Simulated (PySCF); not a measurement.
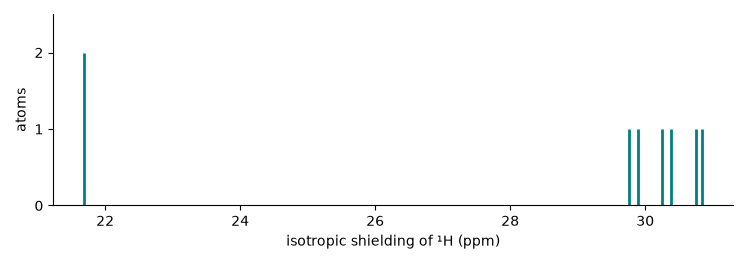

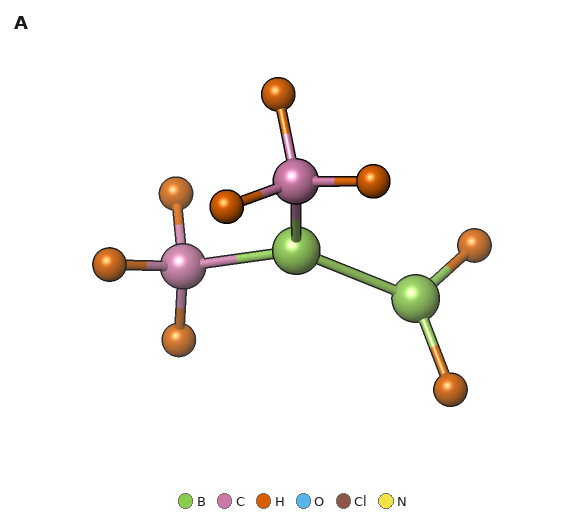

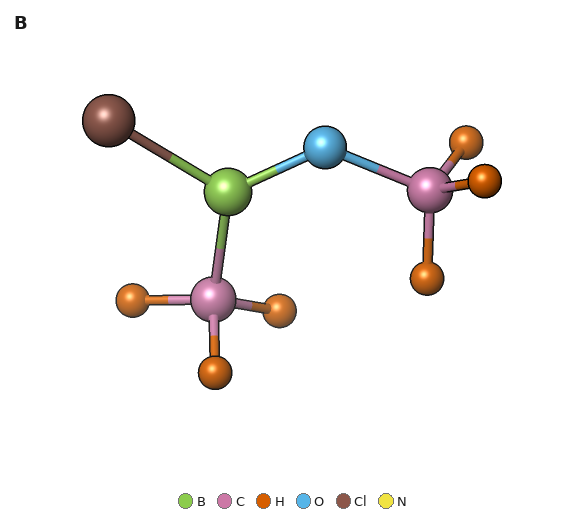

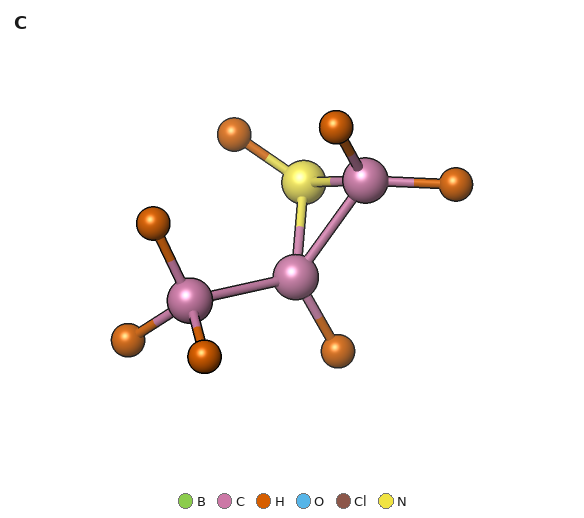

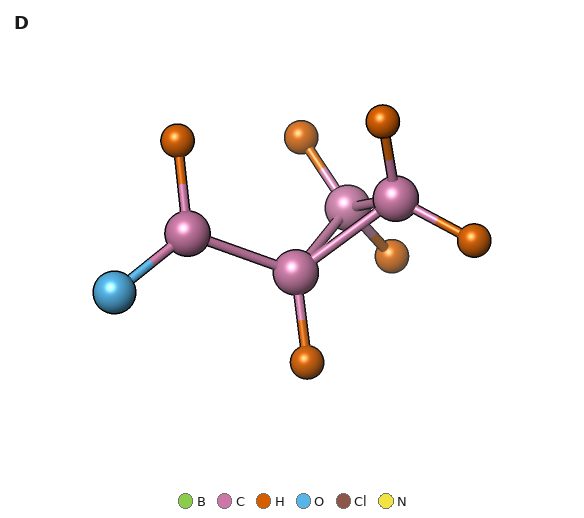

The sticks are computed shieldings of one of the molecules, for one fixed geometry (PBE0-D3(BJ)/def2-SVP) with near-equal lines merged to their mean. Low shielding means a high chemical shift. Method: GIAO mPW1PW91/pcSseg-2 NMR shielding, non-relativistic, gas phase (PySCF 2.14.0).

Match the spectrum to a structure.

Answer. A, `BB(C)C`. Its 8 H atoms give lines at 21.69 (2 atoms), 29.77, 29.90, 30.25, 30.39, 30.76, 30.84 ppm.

Run times: 4 timed runs behind this (mPW1PW91/pcSseg-2 NMR shielding; inputs of 11 to 12 atoms) needed 19 to 24 s of wall time each, on one thread (processor not recorded).
